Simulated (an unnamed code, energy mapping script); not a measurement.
**Spin model of FeI2 monolayer from collinear orders**

How strongly do the moments of FeI2 monolayer couple under LDA+U (1.49 eV)? The plan is to run several orders and fit a Heisenberg model.

Calculated with the unnamed code; LDA with U = 1.49 eV on Fe d, ortho-atomic projectors; plane waves, U on orthogonalised atomic orbitals unless named otherwise, collinear spin, no spin–orbit coupling.

## Step 1: Set-up

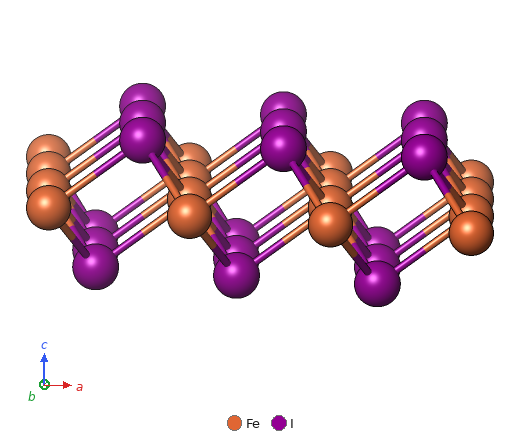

The starting structure, seen nearly edge on (iron orange, iodine purple). 3×3×1 cells are drawn. Some periodic images of atoms are drawn too.

The cell holds 3 atoms: 1 Fe and 2 I. Cell: a = 4.040 Å, b = 4.040 Å, c = 18.375 Å, α = 90.0°, β = 90.0°, γ = 120.0°. It derives from FeI2. one layer cut from the bulk crystal, unrelaxed, 15 A of vacuum. Vacuum lies along c.

A Hubbard U penalises fractional filling of the shell. It raises the cost of virtual hops to the neighbours, so couplings that rest on such hops usually weaken.

## Step 2: Which atoms carry moments

One run in the crystal's own cell, under LDA with U = 3.6 eV on Fe d, ortho-atomic projectors, shows which elements keep a moment. Transition or f elements with 0.3 μB or more enter the spin model; moments induced on other atoms do not.

File input.yaml:

```yaml
crystal:
  lattice:
    - [4.040000213, 0.0, 0.0]
    - [-2.020000106, 3.498742816, 0.0]
    - [0.0, 0.0, 18.375]
  atoms:
    - { symbol: Fe, position: [0.0, 0.0, 0.5], spin: 4.0 }
    - { symbol: I, position: [0.666666667, 0.333333333, 0.591837] }
    - { symbol: I, position: [0.333333333, 0.666666667, 0.408163] }
magnetization:
  spin_polarized: true
kpoints:
  mp_grid: { grid: [7, 7, 1] }
hamiltonian:
  xc: lda
  hubbard:
    sites: [{ species: Fe, l: d, u_eff: 3.6 }]
    projectors: ortho-atomic
scf:
  occupations: { method: fermi_dirac, width: 0.05 }
output:
  eigenvalues: true
```

Command:

```bash
$ dft run input.yaml --threads 4 --pin off --max-ram 8192MiB --backend cpu --events-out ev --progress --plain --runs-dir out
```

Numbers of over 12 decimals in the logs are rounded to 6 here.

What it wrote:

```text
Engine: dft, aarch64-unknown-linux-gnu
Pseudopotentials: kind: paw
Pseudopotential: Fe, paw, valence charge 16, recommended cutoff 420 eV (normal), Fe.paw
Pseudopotential: I, paw, valence charge 17, recommended cutoff 420 eV (normal), I.paw
Functional definition: SPW92
  exchange = slater_x
  correlation = pw_c
Crystal: 3 atoms, lattice volume = 259.729 Å³
Basis set: ecut = 420 eV, 5125 PW (Γ)
Bands: 33, of which v1, the nominal top of the filled ones, is band 25 counted from 1 (24 counted from 0)
Symmetry: 12 space group operations
Space group: P-3m1 (ITA 164), of the structure as read, at distance tolerance 6.4e-5 Å
Magnetic group: BNS 164.85 (UNI 1315), of the structure as read, at distance tolerance 6.4e-5 Å
k-points: 8 of 49
Non-local potential: Fe, projectors of the file, l = 0: 3, l = 1: 2, l = 2: 3, l = 3: 1
Non-local potential: I, projectors of the file, l = 0: 2, l = 1: 2, l = 2: 2, l = 3: 2
PAW form: soft (Blöchl's): semilocal exchange-correlation on the pseudo side does not see the compensation charge
PAW frozen core: Fe, regenerated for the run's functional, and the local potential with it (the file was generated under x = pbe(κ = 0.804, μ = 0.219515), c = pbe(β = 0.066725))
PAW frozen core: I, regenerated for the run's functional, and the local potential with it (the file was generated under x = pbe(κ = 0.804, μ = 0.219515), c = pbe(β = 0.066725))
PAW one-centre angular grid: Fe, 590 points (default); XC on 64 Gauss nodes
PAW one-centre angular grid: I, 590 points (default); XC on 64 Gauss nodes
Initial density: superposition of atomic densities (neutral atoms: chi_scale 0, normalization atom)
Starting moments: Σ|m| = 4 μB on 1 of 3 sites
Initial wavefunctions: pseudopotential atomic-orbital guess
Functional: x = slater, c = lda
iter 1 solved again at ethr=5.54e-4 eV; its pass at ethr=3.10e-3 eV (dr2=2.77e-1 eV) is discarded
SCF iter   1: F=—  HF=-19129.110619 eV  |F-HF|=—  |Δ(HF+E_count)|=         —  Δρ=1.06e-2 (↑4.75e-3 ↓1.06e-2)  dr2=2.98e-1  dr2_m=8.67e-2  M=4.000 μB ∫|m|=4.006 μB  β_m=0.30  ethr=5.54e-4  ⟨swp⟩=2.1  Hψ=3678  notcnv=0
preconditioner: auto → none  [metal: Δε(μ)=0.071 eV  Ē_g=9.491 eV  σ=0.050 eV  W_gap=0.34  n_scr=54 (ndim 8)  ℏωp=10.8 eV  f_vac=0.623  D(μ)=4.46/eV (n_scr^D=10)  sad-step TF]
SCF iter   2: F=—  HF=-19129.216590 eV  |F-HF|=—  |Δ(HF+E_count)|=   1.06e-1  Δρ=6.47e-3 (↑4.74e-3 ↓6.47e-3)  dr2=1.16e-1  dr2_m=4.37e-2  M=4.000 μB ∫|m|=4.009 μB  β_m=1.00  ethr=5.54e-4  ⟨swp⟩=2.9  Hψ=785  notcnv=0
SCF iter   3: F=—  HF=-19129.308545 eV  |F-HF|=—  |Δ(HF+E_count)|=   9.20e-2  Δρ=2.38e-3 (↑2.38e-3 ↓2.29e-3)  dr2=2.82e-2  dr2_m=6.83e-4  M=4.000 μB ∫|m|=4.020 μB  β_m=0.30  ethr=2.32e-4  ⟨swp⟩=3.1  Hψ=837  notcnv=0  defer=13
[...]
spin=Collinear: Resta preconditioning applied to the charge; magnetization (m = ρ↑ − ρ↓) channel mixes plain (no charge-response kernel on spin).
[...]
SCF 3 converged in 14 iterations: F = -19130.165247 eV  dr2 = 8.13e-15
[...]
eigensolver tolerance schedule: the retry pair's looser diagonalisation over-reported the residual by 22050.68 of it (diagonalisation noise at an unbounded share of the residual, at the tolerance the schedule requests for it); recorded, not acted on — ethr = c·dr2/N_el stays at c = 1.0e-1
[...]
spin=Collinear: Resta preconditioning applied to the charge; magnetization (m = ρ↑ − ρ↓) channel mixes plain (no charge-response kernel on spin).
[...]
SCF 4 converged in 3 iterations: F = -19130.165247 eV  dr2 = 1.29e-8
Symmetry: 2 space group operations
k-points: 25 of 49
[...]
spin=Collinear: Resta preconditioning applied to the charge; magnetization (m = ρ↑ − ρ↓) channel mixes plain (no charge-response kernel on spin).
[...]
an SCF along what the orbitals of the run's state read of its open shells (or to have them read: on a GPU, or by another smearing), with 10 of the crystal's symmetry operations given up (25 k-points in place of 8), reached no lower state that the run goes on to. This is no proof of a minimum
SCF converged after 3 iterations
Magnetization: 4.0000 μB (27.0000 up, 23.0000 down)
Absolute magnetization: 4.0084 μB (∫|ρ↑−ρ↓|, with the PAW one-centre terms)
Spin contamination: 0.0092 ħ² per cell (⟨S²⟩ above its minimum at these occupations)
Per-site moments (μB) at R_I (Å): [(3.579891, 1.187556), (0.102067, 1.187556), (0.102067, 1.187556)]
Free energy (F): -19130.165247 eV
Harris-Foulkes:  -19130.165247 eV  (|F-HF|=1.04e-8)
Internal energy: -19130.165247 eV  (E = F + TS)
E sigma→0 (E₀):  -19130.165247 eV
Entropy (-TS):   -0.000000 eV (-0.000 meV/atom)
Fermi energy:    -0.644085 eV
--- Per-component energies (eV) ---
  E_band       = -1539.458087
  E_kinetic    = 717.901866
  E_local      = -32165.887486  (includes V_loc(G=0)·N_el)
  E_nonlocal   = 63.317241
  E_hartree    = 15701.142334
  E_xc         = -366.093516
  E_vxc        = -401.547616  (∫ρ·V_xc dr)
  E_hubbard    = 0.693850  (on-site DFT+U / exact-exchange correction)
  E_vhub       = -10.141483  (the Hubbard potential's part of the band-sum identity)
  E_paw        = -10630.668542  (= ΣΔE_a)
  E_vpaw       = -1145.386661  (= ΣTr[D̂ρ^β])
  E_aug_tail   = 0.001006  (compensation charges beyond the density's cutoff)
  E_ewald      = 7547.464036
  E_core_change = 1.963966  (= ΣΔE_core)
  E_smearing   = -0.000000  (= −TS)
  E_closure    = -0.000000  (closes the sum)
  Σ components = -19130.165247   (vs F -19130.165247, Δ=0.00e0)
--- Band table (eV; the first three rows and the last of 32) ---
  k-point 0 ↑: bands = [... 21 lower, -4.8800, -2.7576, -1.7868, -1.7473, -1.3202, -1.2553, 2.0502, 3.0900, ... 4 higher]
  k-point 1 ↑: bands = [... 21 lower, -4.8631, -2.6688, -2.5683, -2.0664, -2.0098, -1.3469, 2.6560, 3.7675, ... 4 higher]
  k-point 2 ↑: bands = [... 21 lower, -4.8044, -3.8320, -3.1739, -2.5487, -2.2314, -1.5077, 2.2987, 3.7563, ... 4 higher]
  k-point 15 ↓: bands = [... 21 lower, -2.8233, -2.2280, -0.0154, 0.7327, 0.7480, 1.4003, 2.2927, 3.7896, ... 4 higher]
Occupation matrices written to <dir>
```

Elapsed: 1.8 min, on 4 threads of Arm Neoverse V1, shared host; peak memory 1.2 GiB.

In the SCF lines HF is the Harris–Foulkes energy and dr2 the Hartree energy of the density residual, in eV; the loop may stop once dr2 is under the threshold and the program's other checks hold. Hψ counts applications of the Hamiltonian.

Spin moment in the sphere by atom:

| atom | spin moment in the sphere (μB) |
| --- | --- |
| Fe1 | 3.58 |
| I2 | 0.10 |
| I3 | 0.10 |

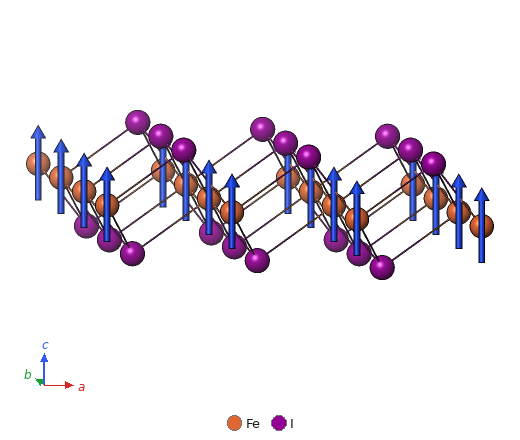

Spin moment in the sphere as arrows, the longest 3.58 μB. Up and down stand for the sign. Arrows give size and sign along the axis of quantisation, drawn up and down the page. 3×3×1 cells are drawn. Some periodic images of atoms are drawn too.

The run ends ferromagnetic; Fe carries the moments.

## Step 3: Seed run in the crystal's own cell

A corrected shell can settle in several orbital fillings. One parallel run, with an occupation width a fifth wider than the orders use, therefore is to supply the occupation matrices. All orders start from them.

input.yaml, the sections that differ from step 2:

```yaml
kpoints:
  mp_grid: { grid: [6, 6, 1] }
hamiltonian:
  xc: lda
  hubbard:
    sites: [{ species: Fe, l: d, u_eff: 1.49 }]
    projectors: ortho-atomic
scf:
  occupations: { method: fermi_dirac, width: 0.06 }
# crystal, magnetization, output: as in step 2
```

What it wrote:

```text
[...]
Crystal: 3 atoms, lattice volume = 259.729 Å³
Basis set: ecut = 420 eV, 5125 PW (Γ)
Bands: 33, of which v1, the nominal top of the filled ones, is band 25 counted from 1 (24 counted from 0)
Symmetry: 12 space group operations
[...]
k-points: 7 of 36
[...]
Starting moments: Σ|m| = 4 μB on 1 of 3 sites
[...]
SCF iter  20: F=-19130.500883 eV  HF=-19130.500883 eV  |F-HF|=9.09e-11  |Δ(HF+E_count)|=  4.84e-10  Δρ=1.53e-7 (↑9.39e-8 ↓1.53e-7)  dr2=1.02e-10  dr2_m=5.83e-12  M=4.000 μB ∫|m|=4.013 μB  ethr=1.15e-12  ⟨swp⟩=1.0  Hψ=1317  notcnv=0
SCF 1 converged in 20 iterations: F = -19130.500883 eV  dr2 = 1.02e-10
[...]
Symmetry: 4 space group operations
k-points: 13 of 36
[...]
SCF 2 converged in 18 iterations: F = -19130.616454 eV  dr2 = 1.35e-14
[...]
SCF 3 converged in 7 iterations: F = -19130.618945 eV  dr2 = 3.95e-9
[...]
SCF 4 converged in 3 iterations: F = -19130.618945 eV  dr2 = 2.18e-8
Symmetry: 2 space group operations
k-points: 20 of 36
[...]
the search or the solves at the SCF's close seem to have found levels that the self-consistency loop had missed (the run counts 1). By its estimate they hold under 1e-12 electrons; where the run keeps them, the occupations were computed again with them
SCF converged after 3 iterations
Magnetization: 3.9991 μB (26.9996 up, 23.0004 down)
Absolute magnetization: 4.0111 μB (∫|ρ↑−ρ↓|, with the PAW one-centre terms)
[...]
Per-site moments (μB) at R_I (Å): [(3.486311, 1.187556), (0.136746, 1.187556), (0.136746, 1.187556)]
Free energy (F): -19130.618945 eV
[...]
Internal energy: -19130.617202 eV  (E = F + TS)
E sigma→0 (E₀):  -19130.618074 eV
Entropy (-TS):   -0.001743 eV (-0.581 meV/atom)
Fermi energy:    -0.812924 eV
[...]
--- Band table (eV; the first three rows and the last of 26) ---
  k-point 0 ↑: bands = [... 21 lower, -3.7513, -2.7708, -1.7935, -1.7531, -1.1732, -1.0963, 2.1101, 3.1575, ... 4 higher]
  k-point 1 ↑: bands = [... 21 lower, -3.8672, -2.6896, -2.5879, -2.0674, -2.0362, -1.2373, 2.8161, 3.7760, ... 4 higher]
  k-point 2 ↑: bands = [... 21 lower, -4.1241, -3.5296, -3.2055, -2.6531, -1.9797, -1.4075, 2.0990, 3.7803, ... 4 higher]
  k-point 12 ↓: bands = [... 21 lower, -2.8227, -1.1613, -0.6264, 0.0884, 0.5027, 1.0499, 2.2477, 3.7772, ... 4 higher]
Occupation matrices written to <dir>
```

Run time: 90 s. Hardware: 4 threads; peak memory 1.1 GiB; 5.8 min of CPU time.

This step gave:

* final state: ferromagnetic
* electrons in the corrected shells: 6.496 e
* largest moment: 3.486 μB

## Step 4: Run 1 (parallel; cell A, 6 atoms)

The parallel order is the zero of energy for this cell and mesh.

File input.yaml:

```yaml
crystal:
  lattice:
    - [4.040000213, 0.0, 0.0]
    - [-4.040000212, 6.997485632, 0.0]
    - [0.0, 0.0, 18.375]
  atoms:
    - { symbol: Fe, position: [0.0, 0.0, 0.5], spin: 4.0 }
    - { symbol: Fe, position: [0.0, 0.5, 0.5], spin: 4.0 }
    - { symbol: I, position: [0.666666667, 0.166666666, 0.591837] }
    - { symbol: I, position: [0.666666667, 0.666666667, 0.591837] }
    - { symbol: I, position: [0.333333333, 0.333333334, 0.408163] }
    - { symbol: I, position: [0.333333333, 0.833333333, 0.408163] }
magnetization:
  spin_polarized: true
kpoints:
  mp_grid: { grid: [6, 3, 1] }
hamiltonian:
  xc: lda
  hubbard:
    sites:
      - { species: Fe, l: d, u_eff: 1.49 }
      - { site: 0, l: d, u_eff: 1.49, starting_ns: [{ spin: up, occupation_matrix: fe1_major }, { spin: down, occupation_matrix: fe1_minor }] }
      - { site: 1, l: d, u_eff: 1.49, starting_ns: [{ spin: up, occupation_matrix: fe1_major }, { spin: down, occupation_matrix: fe1_minor }] }
    projectors: ortho-atomic
    occupation_matrices:
      fe1_major:
        matrix:
          - [0.998, 0.0, 0.0, 0.0, 0.0]
          - [0.0, 0.997, 0.0, -0.001, 0.001]
          - [0.0, 0.0, 0.997, 0.0, -0.001]
          - [0.0, -0.001, 0.0, 0.996, -0.001]
          - [0.0, 0.001, -0.001, -0.001, 0.997]
      fe1_minor:
        matrix:
          - [0.046, -0.006, 0.003, -0.003, 0.005]
          - [-0.006, 0.252, 0.124, 0.17, 0.034]
          - [0.003, 0.124, 0.395, 0.23, 0.17]
          - [-0.003, 0.17, 0.23, 0.577, 0.29]
          - [0.005, 0.034, 0.17, 0.29, 0.242]
scf:
  occupations: { method: fermi_dirac, width: 0.05 }
output:
  eigenvalues: true
  write_density: true
  write_potential: true
  elf: true
  volumetric_format: npy
```

What it wrote:

```text
Warning: crystal.symmetry: narrowed to the stabiliser of the occupation matrices — unitary ops 8 → 4; lowered by the specified shells (site 0, l: d), (site 1, l: d); largest admitted image defect 4.4e-16, smallest excluded 5.8e-1 — at a splitting's scale: the group the occupation matrices' own texture admits
[...]
Crystal: 6 atoms, lattice volume = 519.458 Å³
Basis set: ecut = 420 eV, 10211 PW (Γ)
Bands: 65, of which v1, the nominal top of the filled ones, is band 50 counted from 1 (49 counted from 0)
Symmetry: 4 space group operations
k-points: 10 of 18
[...]
Starting moments: Σ|m| = 8 μB on 2 of 6 sites
[...]
SCF iter  17: F=-38261.237487 eV  HF=-38261.237487 eV  |F-HF|=1.67e-10  |Δ(HF+E_count)|=  8.00e-11  Δρ=2.98e-7 (↑1.08e-7 ↓2.98e-7)  dr2=3.41e-10  dr2_m=9.46e-11  M=7.999 μB ∫|m|=8.022 μB  ethr=1.21e-12  ⟨swp⟩=1.0  Hψ=3505  notcnv=0
SCF 1 converged in 17 iterations: F = -38261.237487 eV  dr2 = 3.41e-10
[...]
WARN: The output density's exchange-correlation potential varies sharply where the density is thin. Do not read a vacuum level from v_tot or v_xc, or from such a field of the output density. On a cell that repeats whose density bears no net charge and no dipole along the vacuum's axis use v_es (v_loc + v_h of the components); under efield.dipole_correction with no amplitude use v_es + v_field, which holds any externa [...]
SCF converged after 17 iterations
an eigenvalue changed by more than its tolerance at an iteration that met the thresholds in force, so the SCF went on 4 times, its first undamped step at iteration 14: the last check found none over its tolerance
Magnetization: 7.9993 μB (53.9997 up, 46.0003 down)
Absolute magnetization: 8.0232 μB (∫|ρ↑−ρ↓|, with the PAW one-centre terms)
[...]
Per-site moments (μB) at R_I (Å): [(3.486539, 1.187556), (3.486539, 1.187556), (0.136791, 1.187556), (0.136791, 1.187556), (0.136791, 1.187556), (0.136791, 1.187556)]
Free energy (F): -38261.237487 eV
[...]
Internal energy: -38261.236220 eV  (E = F + TS)
E sigma→0 (E₀):  -38261.236854 eV
Entropy (-TS):   -0.001266 eV (-0.211 meV/atom)
Fermi energy:    -0.822215 eV
[...]
--- Specified on-site occupations, and those of the state reported ---
  electrons in the specified blocks: 12.9940 specified, 12.9924 found
  site 0 (l=d) ↓: largest change of an orbital's occupation 0.0018; electrons 1.5120 specified, 1.5113 found; spectral distance 0.0014
[...]
site 0 (l=d) ↑: largest change of an orbital's occupation 0.0010; electrons 4.9850 specified, 4.9849 found; spectral distance 0.0009
[...]
--- Band table (eV; the first three rows and the last of 20) ---
  k-point 0 ↑: bands = [... 46 lower, -2.9866, -2.7707, -1.8154, -1.7936, -1.7530, -1.4733, -1.1733, -1.0962, ... 11 higher]
  k-point 1 ↑: bands = [... 46 lower, -2.6896, -2.6530, -2.5880, -2.0675, -2.0363, -1.9798, -1.4076, -1.2373, ... 11 higher]
  k-point 2 ↑: bands = [... 46 lower, -3.0967, -2.6895, -2.5880, -2.0997, -2.0675, -2.0363, -1.7222, -1.2373, ... 11 higher]
  k-point 9 ↓: bands = [... 46 lower, -0.3283, -0.1245, 0.0495, 0.0737, 0.2730, 0.3501, 0.8664, 0.9806, ... 11 higher]
Occupation matrices written to <dir>
```

Elapsed: 29 s, on 4 threads; peak memory 1.5 GiB; 1.8 min of CPU time.

Spin moment in the sphere by atom:

| atom | spin moment in the sphere (μB) |
| --- | --- |
| Fe1 | 3.49 |
| Fe2 | 3.49 |
| I3 | 0.14 |
| I4 | 0.14 |
| I5 | 0.14 |
| I6 | 0.14 |

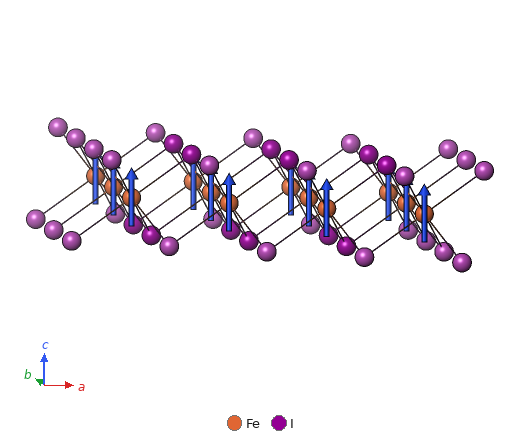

Spin moment in the sphere as arrows, the longest 3.49 μB. Up and down stand for the sign. Arrows give size and sign along the axis of quantisation, drawn up and down the page. 3×1×1 cells are drawn. Some periodic images of atoms are drawn too.

The run ends ferromagnetic.

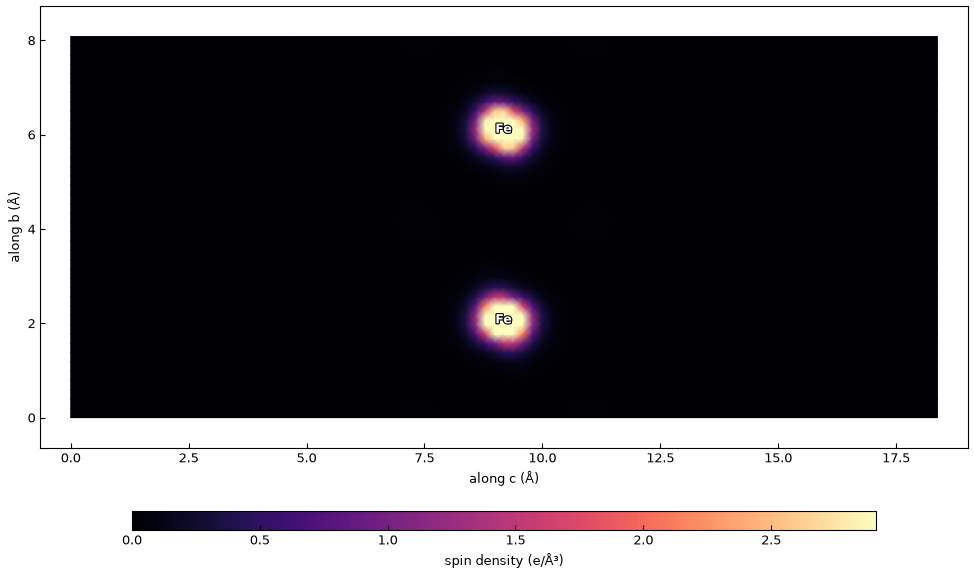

Spin density in the cb plane at fractional x = 0.000, with atoms of Fe within 0.2 Å of it. The map starts off the cell's origin, so that atoms lie inside it.

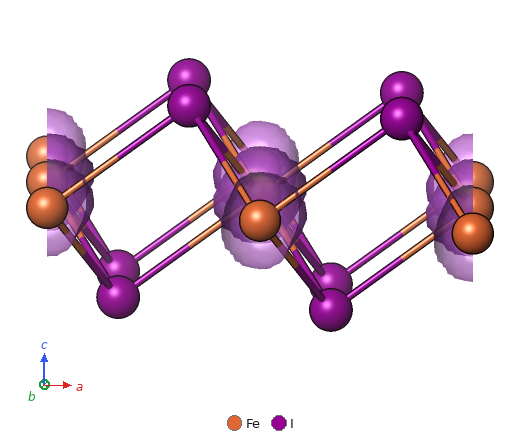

Surface of spin density = 0.39 e/Å³, which holds about 70 % of the integral of its size. 2×1×1 cells are drawn.

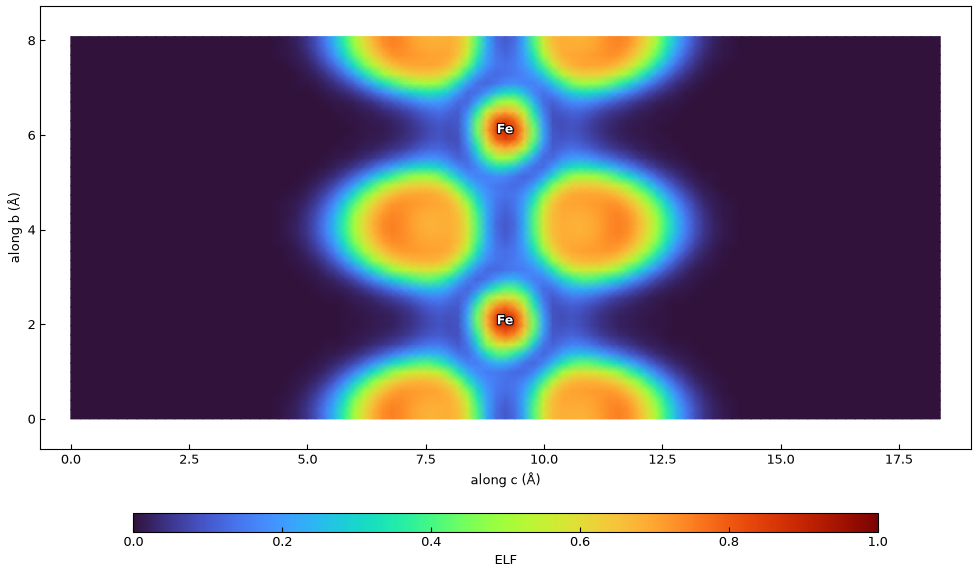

ELF in the cb plane at fractional x = 0.000, with atoms of Fe within 0.2 Å of it. It is the smooth field of the valence electrons, not physical close to the nuclei. The map starts off the cell's origin, so that atoms lie inside it.

[end of part 1 of 3]

[Logs and program files are shortened in this print: banners, set-up blocks, solver, clock and traceback lines can be left out without a mark of their own.]

[Logs are printed without paths, hosts, clocks, repeated set-up lines and the standing remarks that a program may print on its own settings, such as how far it seeks lower states.]

[Hosts, paths, dates, database ids (printed as entryN), source tags and the programs' standing remarks are cut or masked in the printed files.]

[Where a cell is said to come from a database of computed structures, the database is the Materials Project.]
